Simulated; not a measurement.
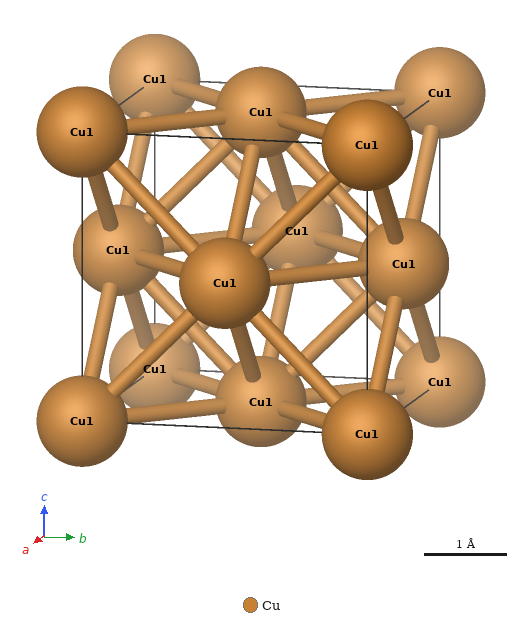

*The input geometry (ball-and-stick view of the cell 4 times as large as that of the calculation, set on its symmetry axes, seen slightly off an axis; atoms are numbered from 1 in the order of the input).*

Near neighbours in the crystal (not all of them lie inside the picture): Cu has 12 Cu at 2.57 Å.

## Geometry relaxation, with input and output: Cu

- system: Cu (1 atom in the cell)
- method: DFT, PBE, PAW with the program's default frozen-core files, scalar-relativistic, no spin polarisation

The structure was built on a prototype by a generator; it need not be a known phase. It belongs to a series of runs on one base structure; here: bulk cell relaxed. Figures and captions count atoms from 1; the log counts them from 0 in places.

### Output
```
Engine: dft, x86_64-unknown-linux-gnu
Pseudopotentials: kind: paw
Pseudopotential: Cu, paw, valence charge 19, recommended cutoff 420 eV (normal), Cu.paw
Functional definition: PBE
  parameter kappa = 0.804
  parameter beta = 0.06672455060314922
  exchange = pbe_x(kappa = kappa, mu = beta*pi^2/3)
  correlation = pbe_c(beta = beta)
Crystal: 1 atoms, lattice volume = 11.950 Å³
Basis set: ecut = 420 eV, 259 PW (Γ), exchange–correlation on 36×36×36 points (8 copies of the dense FFT grid, shifted against one another)
Bands: 14, of which v1, the nominal top of the filled ones, is band 10 counted from 1 (9 counted from 0)
Symmetry: 48 space group operations
Space group: Fm-3m (ITA 225), of the structure as read, at distance tolerance 2.3e-5 Å
k-points: 256 of 8000
Non-local potential: Cu, projectors of the file, l = 0: 3, l = 1: 2, l = 2: 3, l = 3: 1
PAW form: soft (Blöchl's): semilocal exchange-correlation on the pseudo side does not see the compensation charge
PAW one-centre angular grid: Cu, 590 points (default); XC on 64 Gauss nodes
Initial density: superposition of atomic densities (neutral atoms: chi_scale 0, normalization atom), corrected by the library's trained network
Initial wavefunctions: pseudopotential atomic-orbital guess
Functional: x = pbe(κ = 0.804, μ = 0.2195149727645171), c = pbe(β = 0.06672455060314922)
SCF iter   1: F=—  HF=-6625.179758 eV  |F-HF|=—  |Δ(HF+E_count)|=         —  Δρ=7.39e-4  dr2=1.78e-5  ethr=1.77e-3  ⟨swp⟩=5.2  Hψ=17820  notcnv=0
preconditioner: auto → none  [metal: Δε(μ)=0.064 eV  Ē_g=16.909 eV  σ=0.100 eV  W_gap=0.16  n_scr=0 (ndim 8)  ℏωp=35.6 eV  f_vac=0.000  D(μ)=0.29/eV (n_scr^D=0)]
SCF iter   2: F=—  HF=-6625.179884 eV  |F-HF|=—  |Δ(HF+E_count)|=   1.26e-4  Δρ=3.74e-4  dr2=4.29e-6  ethr=9.36e-8  ⟨swp⟩=3.1  Hψ=9117  notcnv=0
SCF iter   3: F=—  HF=-6625.179898 eV  |F-HF|=—  |Δ(HF+E_count)|=   1.37e-5  Δρ=9.70e-5  dr2=3.93e-7  ethr=2.26e-8  ⟨swp⟩=2.0  Hψ=4977  notcnv=0
iter 4 did not close the SCF: its close was put off for the readings that it lacked (scf_convergence_deferred on its scf_iter line)
SCF iter   4: F=-6625.179898 eV  HF=-6625.179898 eV  |F-HF|=7.53e-8  |Δ(HF+E_count)|=   1.88e-7  Δρ=2.77e-5  dr2=2.07e-8  ethr=2.07e-9  ⟨swp⟩=2.0  Hψ=4979  notcnv=0
iter 5 did not close the SCF: its close was put off for the readings that it lacked (scf_convergence_deferred on its scf_iter line)
SCF iter   5: F=-6625.179898 eV  HF=-6625.179898 eV  |F-HF|=5.82e-10  |Δ(HF+E_count)|=   7.84e-8  Δρ=2.05e-6  dr2=1.26e-10  ethr=1.09e-10  ⟨swp⟩=2.0  Hψ=4730  notcnv=0
SCF iter   6: F=-6625.179898 eV  HF=-6625.179898 eV  |F-HF|=6.37e-12  |Δ(HF+E_count)|=  1.92e-10  Δρ=1.35e-7  dr2=1.38e-12  ethr=1.00e-12  ⟨swp⟩=4.0  Hψ=17060  notcnv=0
SCF 1 converged in 6 iterations: F = -6625.179898 eV  dr2 = 1.38e-12
  greatest PAW one-centre occupation: 1.000 electrons in one spin orbital (limit 2), on the Cu atom at site 0 (counted from 0), in its partial waves of l = 0
relax step   1: F+E_penalty+E_count = -6625.17989800 eV  Δ(F+E_penalty+E_count) = +0.000e0 eV  max|allowed force component| = 0.000e0 eV/Å  Δτ_max = 0.0000 Å  P = +0.095 GPa  Ω = 11.950 Å³  (6 SCF iters, dr2 threshold 1.00e-7 eV, accepted)
Crystal: 1 atoms, lattice volume = 11.954 Å³
Initial density: handed on by an earlier stage of this run
Initial wavefunctions: those handed on with the density
iter 1 solved again at ethr=6.59e-9 eV; its pass at ethr=3.10e-3 eV (dr2=1.25e-6 eV) is discarded
SCF iter   1: F=—  HF=-6625.179898 eV  |F-HF|=—  |Δ(HF+E_count)|=         —  Δρ=1.29e-4  dr2=1.27e-6  ethr=6.59e-9  ⟨swp⟩=1.7  Hψ=21090  notcnv=0
preconditioner: auto → none  [metal: Δε(μ)=0.064 eV  Ē_g=16.905 eV  σ=0.100 eV  W_gap=0.16  n_scr=0 (ndim 8)  ℏωp=35.6 eV  f_vac=0.000  D(μ)=0.29/eV (n_scr^D=0)]
SCF iter   2: F=—  HF=-6625.179897 eV  |F-HF|=—  |Δ(HF+E_count)|=   1.11e-6  Δρ=9.96e-6  dr2=7.87e-9  ethr=6.59e-9  ⟨swp⟩=2.2  Hψ=4877  notcnv=0
iter 3 did not close the SCF: its close was put off for the readings that it lacked (scf_convergence_deferred on its scf_iter line)
SCF iter   3: F=-6625.179897 eV  HF=-6625.179897 eV  |F-HF|=3.11e-9  |Δ(HF+E_count)|=   9.91e-9  Δρ=7.04e-6  dr2=4.99e-9  ethr=4.14e-11  ⟨swp⟩=2.5  Hψ=5864  notcnv=0
iter 4 did not close the SCF: its close was put off for the readings that it lacked (scf_convergence_deferred on its scf_iter line)
SCF iter   4: F=-6625.179897 eV  HF=-6625.179897 eV  |F-HF|=4.18e-11  |Δ(HF+E_count)|=   1.29e-9  Δρ=7.76e-7  dr2=1.80e-11  ethr=2.63e-11  ⟨swp⟩=2.1  Hψ=4995  notcnv=0
iter 5 did not close the SCF: its close was put off for the readings that it lacked (scf_convergence_deferred on its scf_iter line)
SCF iter   5: F=-6625.179897 eV  HF=-6625.179897 eV  |F-HF|=9.09e-13  |Δ(HF+E_count)|=  5.55e-11  Δρ=3.15e-8  dr2=1.01e-13  ethr=1.00e-12  ⟨swp⟩=1.0  Hψ=3594  notcnv=0
SCF iter   6: F=-6625.179897 eV  HF=-6625.179897 eV  |F-HF|=1.82e-12  |Δ(HF+E_count)|=  2.73e-12  Δρ=2.73e-9  dr2=1.61e-16  ethr=1.00e-12  ⟨swp⟩=3.1  Hψ=12814  notcnv=0
SCF 2 converged in 6 iterations: F = -6625.179897 eV  dr2 = 1.61e-16
relax step   2: F+E_penalty+E_count = -6625.17989670 eV  Δ(F+E_penalty+E_count) = +1.302e-6 eV  max|allowed force component| = 0.000e0 eV/Å  Δτ_max = 0.0000 Å  P = +0.047 GPa  Ω = 11.954 Å³  energy of the carried Pulay correction = -3.100e-6 eV  (6 SCF iters, accepted)
Initial wavefunctions: pseudopotential atomic-orbital guess (no wavefunctions were taken with the density)
iter 1 solved again at ethr=2.48e-10 eV; its pass at ethr=3.10e-3 eV (dr2=4.72e-8 eV) is discarded
SCF iter   1: F=—  HF=-6625.179899 eV  |F-HF|=—  |Δ(HF+E_count)|=         —  Δρ=4.95e-7  dr2=1.14e-11  ethr=2.48e-10  ⟨swp⟩=4.1  Hψ=30987  notcnv=0
preconditioner: auto → none  [metal: Δε(μ)=0.064 eV  Ē_g=16.904 eV  σ=0.100 eV  W_gap=0.16  n_scr=0 (ndim 8)  ℏωp=35.6 eV  f_vac=0.000  D(μ)=0.29/eV (n_scr^D=0)]
iter 2 did not close the SCF: its close was put off for the readings that it lacked (scf_convergence_deferred on its scf_iter line)
SCF iter   2: F=-6625.179898 eV  HF=-6625.179898 eV  |F-HF|=2.73e-12  |Δ(HF+E_count)|=   8.52e-7  Δρ=3.15e-7  dr2=2.49e-12  ethr=1.00e-12  ⟨swp⟩=1.8  Hψ=4357  notcnv=0
iter 3 did not close the SCF: its close was put off for the readings that it lacked (scf_convergence_deferred on its scf_iter line)
SCF iter   3: F=-6625.179898 eV  HF=-6625.179898 eV  |F-HF|=0.00e0  |Δ(HF+E_count)|=  9.09e-13  Δρ=1.28e-7  dr2=8.21e-13  ethr=1.00e-12  ⟨swp⟩=1.0  Hψ=3584  notcnv=0
iter 4 did not close the SCF: its close was put off for the readings that it lacked (scf_convergence_deferred on its scf_iter line)
SCF iter   4: F=-6625.179898 eV  HF=-6625.179898 eV  |F-HF|=9.09e-13  |Δ(HF+E_count)|=    0.00e0  Δρ=4.95e-8  dr2=1.29e-13  ethr=1.00e-12  ⟨swp⟩=1.0  Hψ=3584  notcnv=0
iter 5 did not close the SCF: its close was put off for the readings that it lacked (scf_convergence_deferred on its scf_iter line)
SCF iter   5: F=-6625.179898 eV  HF=-6625.179898 eV  |F-HF|=0.00e0  |Δ(HF+E_count)|=    0.00e0  Δρ=9.25e-10  dr2=6.41e-17  ethr=1.00e-12  ⟨swp⟩=1.0  Hψ=3584  notcnv=0
SCF iter   6: F=-6625.179898 eV  HF=-6625.179898 eV  |F-HF|=0.00e0  |Δ(HF+E_count)|=    0.00e0  Δρ=1.61e-9  dr2=1.67e-16  ethr=1.00e-12  ⟨swp⟩=2.1  Hψ=10176  notcnv=0
SCF 3 converged in 6 iterations: F = -6625.179898 eV  dr2 = 1.67e-16
relax step   3: F+E_penalty+E_count = -6625.17989815 eV  Δ(F+E_penalty+E_count) = -1.456e-6 eV  max|allowed force component| = 0.000e0 eV/Å  Δτ_max = 0.0000 Å  P = +0.047 GPa  Ω = 11.954 Å³  stress off target by 4.69e-2 GPa  SCF on the basis re-selected at this cell (its energy is not comparable with the rows above)  (6 SCF iters)
```

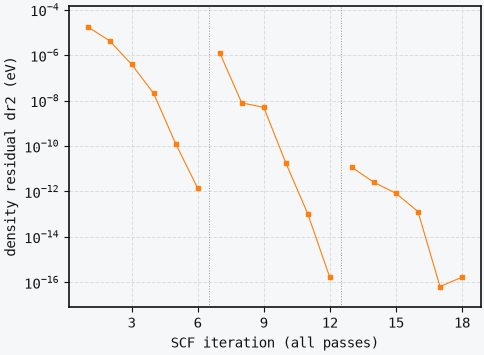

*Convergence of the self-consistent field: density residual dr2 against the SCF iteration. The dotted lines part the SCF passes of the relaxation: geometry steps, rejected trials and re-solves on a re-selected basis.*

The passes take 6, 6 and 6 iterations.

```
basis re-selected at this cell: Δ(F+E_penalty+E_count) = -1.456e-6 eV, ΔP = +0.000 GPa vs the last step (what re-selecting the basis moved, of the pressure what is left beyond the Pulay correction that the steps carried, after the strain that the cell walked since its last selection, with what the two solves' SCF thresholds leave and, on support functions, any second-order correction that the steps lacked; it is no measure of the basis error at this ecutwfc). This SCF's stress stands 4.69e-2 GPa from its target on what of the cell is left free (relax.cell.stress_tol is 5.00e-2 GPa) and its largest allowed force component is 0.00e0 eV/Å (relax.f_tol is 5.00e-3 eV/Å): within both
SCF converged after 6 iterations
Free energy (F): -6625.179898 eV
Harris-Foulkes:  -6625.179898 eV  (|F-HF|=0.00e0)
Internal energy: -6625.170274 eV  (E = F + TS)
E sigma→0 (E₀):  -6625.175086 eV
Entropy (-TS):   -0.009624 eV (-9.624 meV/atom)
Fermi energy:    16.510314 eV
--- Per-component energies (eV) ---
  E_band       = -363.641552
  E_kinetic    = 299.797014
  E_local      = -4072.573519  (includes V_loc(G=0)·N_el)
  E_nonlocal   = 389.887095
  E_hartree    = 1793.348393
  E_xc         = -89.485312
  E_vxc        = -115.473911  (∫ρ·V_xc dr)
  E_paw        = -1662.949383  (= ΣΔE_a)
  E_vpaw       = -451.975264  (= ΣTr[D̂ρ^β])
  E_aug_tail   = 0.000244  (compensation charges beyond the density's cutoff)
  E_ewald      = -3283.194807
  E_smearing   = -0.009624  (= −TS)
  E_closure    = 0.000000  (closes the sum)
  Σ components = -6625.179898   (vs F -6625.179898, Δ=0.00e0)
--- Forces (eV/Å), atoms counted from 1 ---
  atom   1  Cu    -0.00000000     0.00000000     0.00000000
  max |Σ_I F_I| component: 4.11e-32 eV/Å
--- Stress (GPa, compression-positive) ---
        0.046948       0.000000       0.000000
        0.000000       0.046948       0.000000
        0.000000       0.000000       0.046948
  P = ⅓ Tr σ = 0.0469 GPa (0.469 kbar)
--- Band table (eV; the first three rows and the last of 256) ---
  k-point 0: bands = ["-96.0380", "-53.3528", "-53.3528", "-53.3528", "7.1908", "13.5431", "13.5431", "13.5431", "14.3608", "14.3608", "39.0177", "41.4252", "41.4252", "41.4252"]
  k-point 1: bands = ["-96.0377", "-53.3553", "-53.3531", "-53.3531", "7.2814", "13.5238", "13.5605", "13.5605", "14.3538", "14.3538", "38.4884", "40.2509", "41.1222", "41.1222"]
  k-point 2: bands = ["-96.0367", "-53.3625", "-53.3542", "-53.3542", "7.5506", "13.4701", "13.6070", "13.6070", "14.3383", "14.3383", "36.4030", "39.6876", "40.5341", "40.5341"]
  k-point 255: bands = ["-96.0207", "-53.4211", "-53.4211", "-53.3926", "12.4349", "13.0349", "13.0349", "14.3185", "15.0691", "22.6421", "22.6421", "24.7512", "25.1465", "44.4885"]
--- Relaxed structure (2 steps of the walk, 2 accepted, 1 SCFs on fresh bases) ---
  F+E_penalty+E_count = -6625.17989815 eV   max|allowed force component| = 0.000e0 eV/Å   (the final SCF, on the basis selected at the relaxed cell)
  cell:  # Å, volume = 11.9541 Å³
    - [-1.353458196237891e-35, 1.8147994277267923, 1.8147994277267923]
    - [1.8147994277267923, -1.3136506022308944e-35, 1.8147994277267923]
    - [1.8147994277267923, 1.8147994277267923, -3.98075940069968e-37]
  atoms:
    - { symbol: Cu, position: [0.0, 0.0, 0.0] }
```

### File rho_z.tsv
```
# z_ang	rho[e/angstrom^3]
# format = dft-planar-average/11
# lattice	-0.000000000	1.814799428	1.814799428
# lattice	1.814799428	-0.000000000	1.814799428
# lattice	1.814799428	1.814799428	-0.000000000
# sites	1
# site	29	0.000000000	0.000000000	0.000000000
0.000000	4.670307e0
0.142584	4.181631e0
0.285168	3.052118e0
0.427752	1.908529e0
0.570336	1.104599e0
0.712921	6.457968e-1
0.855505	4.100091e-1
0.998089	2.969695e-1
1.140673	2.504943e-1
1.283257	2.388955e-1
1.425841	2.504943e-1
1.568425	2.969695e-1
1.711009	4.100091e-1
1.853593	6.457968e-1
1.996178	1.104599e0
2.138762	1.908529e0
2.281346	3.052118e0
2.423930	4.181631e0
```

### Trajectory as extended XYZ (Å, eV, eV/Å), 3 frames, from step=1 to step=3
```
1
Lattice="0.0000 1.8146 1.8146 1.8146 0.0000 1.8146 1.8146 1.8146 0.0000" Properties=species:S:1:pos:R:3:forces:R:3 step=1 energy=-6625.17990 pressure_GPa=0.09
Cu    0.0000    0.0000    0.0000    0.0000   0.0000   0.0000
1
Lattice="0.0000 1.8148 1.8148 1.8148 0.0000 1.8148 1.8148 1.8148 0.0000" Properties=species:S:1:pos:R:3:forces:R:3 step=2 energy=-6625.17990 pressure_GPa=0.05
Cu    0.0000    0.0000    0.0000    0.0000   0.0000   0.0000
1
Lattice="0.0000 1.8148 1.8148 1.8148 0.0000 1.8148 1.8148 1.8148 0.0000" Properties=species:S:1:pos:R:3:forces:R:3 step=3 energy=-6625.17990 pressure_GPa=0.05
Cu    0.0000    0.0000    0.0000    0.0000   0.0000   0.0000
```

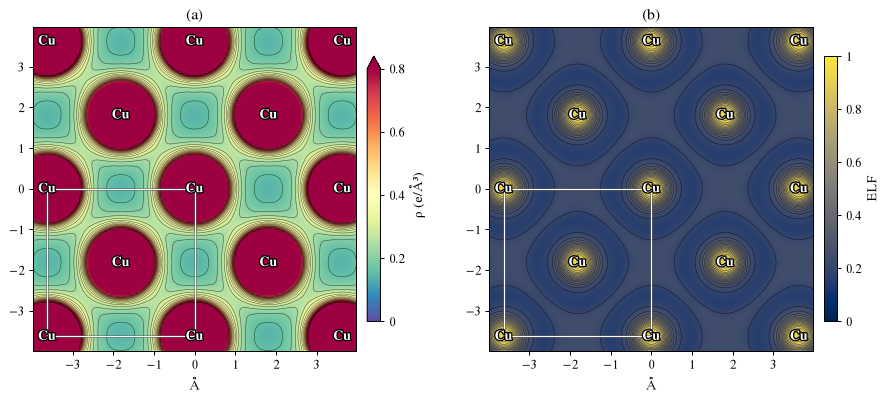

*(a) valence pseudo-density; (b) ELF on the (100) plane of the conventional cell.*

Atoms in the plane: Cu. Cu–Cu (2.57 Å): ρ is about 0.26 e/Å³ halfway; the ELF is about 0.20 at the midpoint (no shared electron pair). Away from the nuclei the density in this plane falls to 0.14 e/Å³ at its lowest. The strong features right at Cu lie inside the PAW spheres (semicore, d or f shells) and say nothing about bonding. Core electrons are frozen (PAW), so the fields are smoothed inside the atomic spheres.

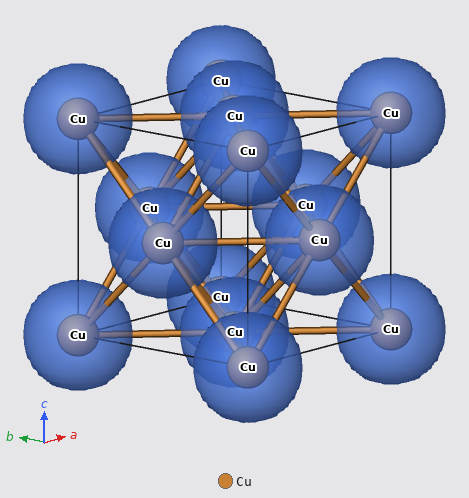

*Isosurface of the valence electron density at 0.6 e/Å³ (blue), seen at an oblique angle. Sticks mark near contacts. The outline is the cell set on symmetry axes.*

At this value the density breaks into separate islands; it holds about 85 % of the electrons treated as valence (semicore included). It is pinched off along the Cu–Cu (2.57 Å) contacts. On the grid the lowest density along these lines, outside the cores, is 0.26 e/Å³ (Cu–Cu, 2.57 Å).

This output came from the following input.

### Input
```yaml
crystal:
  lattice:
    - [0.0, 1.8145933008, 1.8145933008]
    - [1.8145933008, 0.0, 1.8145933008]
    - [1.8145933008, 1.8145933008, 0.0]
  atoms:
    - { symbol: Cu, position: [0.0, 0.0, 0.0] }
kpoints:
  mp_grid: { grid: [20, 20, 20] }
scf:
  occupations: { method: fermi_dirac, width: 0.1 }
hamiltonian:
  xc: pbe
  pseudopotentials: { kind: paw }
output:
  forces: true
  stress: true
  write_density: true
  write_potential: true
  elf: true
  volumetric_format: npy
relax:
  f_tol: 0.005
  max_steps: 40
  cell: {}
```

Launch command:
```bash
dft run input.yaml --threads 1 --pin off --max-ram 3584MiB --backend cpu --events-out ev --progress --plain --runs-dir out
```

### Results in brief

```tsv
quantity	value
outcome	converged
space group (tolerance 0.01 Å)	Fm-3m (225)
electrons treated	19
free energy	−6625.1799 eV
Fermi energy	16.510 eV
pressure	0.05 GPa
final volume	11.95 Å³
largest force (length of the vector) at the end	under 0.001 eV/Å
final cell	a = 2.567 Å, b = 2.567 Å, c = 2.567 Å, α = 60.00°, β = 60.00°, γ = 60.00°
hardware	1 thread of Intel Xeon (Granite Rapids), 64 GiB of memory available, shared host
wall time	4.1 s
peak memory	0.38 GiB
```
